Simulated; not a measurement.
# Si₂H₆Cl₂: geometry optimisation

The task: find the minimum of Si₂H₆Cl₂ nearest to the start.

Program: an electronic-structure code. Level of theory: RKS BHLYP-D4/def2-SVPD. These are calculated values, not measurements.

### 1 The system as given

10 atoms, charge 0, spin multiplicity 1.

Atoms are counted from 1 here; the program's logs count them from 0.

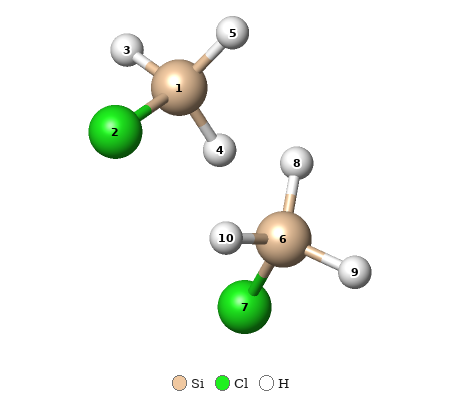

As it starts; silicon light orange, chlorine green, hydrogen white; atoms are numbered from 1 in the order of the file.

Coordinates:

```mol
Cl2H6Si2
  3D, bonds by distance, orders not assigned

 10  8  0  0  0  0  0  0  0  0999 V2000
   -0.0698   -0.1652   -2.0894 Si  0  0
    1.6187    0.7220   -1.2084 Cl  0  0
   -0.0568    0.1817   -3.5460 H   0  0
   -1.2872    0.3791   -1.4121 H   0  0
    0.0395   -1.6465   -1.8958 H   0  0
    0.0283   -0.0083    2.0611 Si  0  0
   -1.0294    1.7333    1.5627 Cl  0  0
   -0.1993   -1.0169    0.9782 H   0  0
   -0.5227   -0.5125    3.3602 H   0  0
    1.4785    0.3332    2.1894 H   0  0
  1  2  8  0
  1  3  8  0
  1  4  8  0
  1  5  8  0
  6  7  8  0
  6  8  8  0
  6  9  8  0
  6 10  8  0
M  END
```

### 2 Relaxation

The input, input.yaml:

```yaml
crystal:
  periodic: [false, false, false]
  atoms:
    - { symbol: Si, position_ang: [-0.069813, -0.165185, -2.089399] }
    - { symbol: Cl, position_ang: [1.618746, 0.722005, -1.208361] }
    - { symbol: H, position_ang: [-0.05679, 0.181743, -3.546016] }
    - { symbol: H, position_ang: [-1.287186, 0.379137, -1.412101] }
    - { symbol: H, position_ang: [0.039527, -1.646518, -1.895831] }
    - { symbol: Si, position_ang: [0.028314, -0.008303, 2.061148] }
    - { symbol: Cl, position_ang: [-1.02943, 1.733331, 1.562683] }
    - { symbol: H, position_ang: [-0.199285, -1.016946, 0.978241] }
    - { symbol: H, position_ang: [-0.522668, -0.512509, 3.360202] }
    - { symbol: H, position_ang: [1.478485, 0.333245, 2.189435] }
basis:
  gaussian: { orbitals: def2-SVPD }
hamiltonian:
  xc: { name: BHLYP }
  dispersion: d4
output:
  forces: true
relax:
  f_tol: 0.003
  max_steps: 120
```

On the command line:

```console
$ dft run input.yaml --threads 1 --pin off --max-ram 2560MiB --backend cpu --events-out ev --progress --plain --runs-dir out
```

The program printed, cut to the lines that bear on the results:

```text
Warning: RAYON_NUM_THREADS=1 ignored (pool sized by the plan → 1); use --threads N
[...]
Functional definition: BHLYP
[...]
1494 factors; integrals over basis functions are off by at most 5.3e-4 eV
[...]
mean field -40887.95334820 eV, -1502.6045706962 hartree, gradient 6.3e-5 eV, S^2 0.000000; 0 other end points of the search recorded, 0 dependent functions left out
[...]
reference -40887.95357101 eV, -1502.6045788844 hartree; 34, 34 occupied and 116, 116 virtual orbitals, 1494 factors
relax step   1: F+E_penalty+E_count = -40888.28036896 eV  Δ(F+E_penalty+E_count) = +0.000e0 eV  max|allowed force component| = 4.555e-1 eV/Å  Δτ_max = 0.0000 Å  (22 SCF iters, accepted)
[...]
relax step   3: F+E_penalty+E_count = -40888.31915584 eV  Δ(F+E_penalty+E_count) = -1.436e-3 eV  max|allowed force component| = 1.697e-2 eV/Å  Δτ_max = 0.0155 Å  (25 SCF iters, accepted)
[...]
relax step   5: F+E_penalty+E_count = -40888.31950028 eV  Δ(F+E_penalty+E_count) = -6.981e-5 eV  max|allowed force component| = 5.016e-3 eV/Å  Δτ_max = 0.0053 Å  (22 SCF iters, accepted)
[...]
relax step   7: F+E_penalty+E_count = -40888.30495062 eV  Δ(F+E_penalty+E_count) = +1.474e-2 eV  max|allowed force component| = 4.363e-1 eV/Å  Δτ_max = 0.0736 Å  (24 SCF iters, rejected (line search))
[...]
relax step   9: F+E_penalty+E_count = -40888.31990382 eV  Δ(F+E_penalty+E_count) = -7.976e-5 eV  max|allowed force component| = 4.902e-3 eV/Å  Δτ_max = 0.0216 Å  (24 SCF iters, accepted)
[...]
relax step  11: F+E_penalty+E_count = -40888.31992499 eV  Δ(F+E_penalty+E_count) = -6.023e-6 eV  max|allowed force component| = 2.982e-3 eV/Å  Δτ_max = 0.0050 Å  (21 SCF iters, accepted)
1494 factors; integrals over basis functions are off by at most 4.9e-4 eV
mean field -40887.99047004 eV, -1502.6059348988 hartree, gradient 1.3e-5 eV, S^2 0.000000; 1 other end points of the search recorded, 0 dependent functions left out
[...]
reference -40887.99069300 eV, -1502.6059430921 hartree; 34, 34 occupied and 116, 116 virtual orbitals, 1494 factors
Total energy: -40888.32014794 eV, -1502.6180503379 hartree
Atom 0 at    -0.083443    -0.155995    -2.106100 Å, force     0.000661    -0.002982    -0.000612 eV/Å
Atom 1 at     1.588697     0.667192    -1.169712 Å, force     0.000284     0.001545     0.000848 eV/Å
Atom 2 at    -0.021840     0.211870    -3.531499 Å, force    -0.000542     0.000194     0.000226 eV/Å
Atom 3 at    -1.284570     0.395770    -1.459736 Å, force     0.000689     0.000420     0.000150 eV/Å
Atom 4 at    -0.011354    -1.618354    -1.935838 Å, force    -0.001309     0.000803    -0.000269 eV/Å
Atom 5 at     0.044578    -0.013820     2.076647 Å, force    -0.000225    -0.002028    -0.000063 eV/Å
Atom 6 at    -1.045513     1.669833     1.515925 Å, force     0.000085     0.001141    -0.000625 eV/Å
Atom 7 at    -0.159665    -1.047184     1.046265 Å, force     0.000730     0.001059     0.000858 eV/Å
Atom 8 at    -0.489118    -0.471340     3.372822 Å, force     0.000583    -0.000331    -0.000536 eV/Å
Atom 9 at     1.462128     0.362029     2.191227 Å, force    -0.000956     0.000179     0.000023 eV/Å
Dipole moment:    -0.082670    -0.382673    -0.085905 e Å
```

Run time: 2 min. Hardware: 1 thread of Arm Neoverse V1, shared host; peak memory 0.42 GiB.

Energy and force along the way: (the energy doesn't fall at every step)

| step | energy from step 1 (eV) | largest force component (eV/Å) |
| --- | --- | --- |
| 1 | 0.0000 | 0.4556 |
| 2 | -0.0374 | 0.0877 |
| 3 | -0.0388 | 0.0170 |
| 4 | -0.0391 | 0.0051 |
| 5 | -0.0391 | 0.0050 |
| 6 | -0.0393 | 0.0122 |
| 7 | -0.0246 | 0.4363 |
| 8 | -0.0395 | 0.0016 |
| 9 | -0.0395 | 0.0049 |
| 10 | -0.0396 | 0.0059 |
| 11 | -0.0396 | 0.0030 |

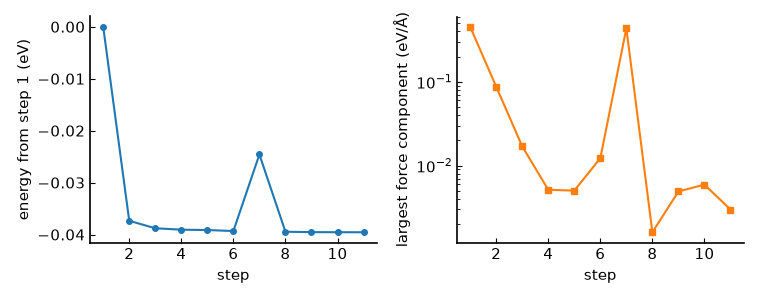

Energy and largest force along the relaxation.

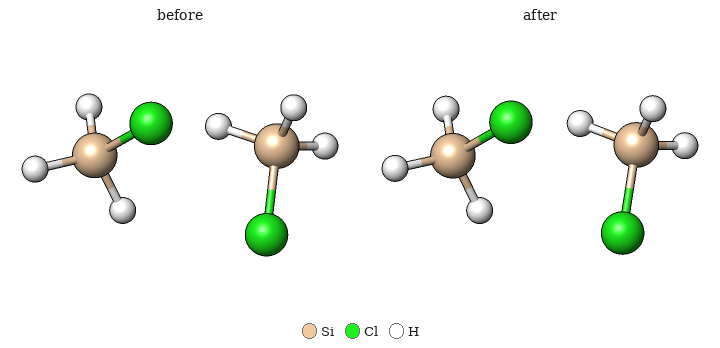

Before and after, at one scale.

Bond lengths before and after, largest changes first:

| bond | before (Å) | after (Å) | change (Å) |
| --- | --- | --- | --- |
| Si6–H10 | 1.495 | 1.471 | -0.024 |
| Si1–H4 | 1.496 | 1.471 | -0.024 |
| Si1–H3 | 1.497 | 1.473 | -0.024 |
| Si6–H9 | 1.498 | 1.475 | -0.024 |
| Si1–H5 | 1.498 | 1.474 | -0.024 |
| Si6–H8 | 1.497 | 1.474 | -0.024 |
| Si1–Cl2 | 2.101 | 2.086 | -0.015 |
| Si6–Cl7 | 2.098 | 2.083 | -0.015 |

### 3 Results

```
             quantity      value
        energy gained  0.0396 eV
root mean square move    0.058 Å
        dipole moment     1.93 D
```

**Reading.** Bond lengths: Si1–Cl2 2.086 Å, Si1–H3 1.473 Å, Si1–H4 1.471 Å, Si1–H5 1.474 Å, Si6–Cl7 2.083 Å, Si6–H8 1.474 Å, Si6–H9 1.475 Å, Si6–H10 1.471 Å. Angles: Cl2–Si1–H3 107.6°, Cl2–Si1–H4 108.0°, Cl2–Si1–H5 107.5°, H3–Si1–H4 111.4°, H3–Si1–H5 110.9°, H4–Si1–H5 111.2°, Cl7–Si6–H8 107.8°, Cl7–Si6–H9 107.3°, Cl7–Si6–H10 108.6°, H8–Si6–H9 110.3°, H8–Si6–H10 111.5°, H9–Si6–H10 111.1°. No frequencies were computed here.
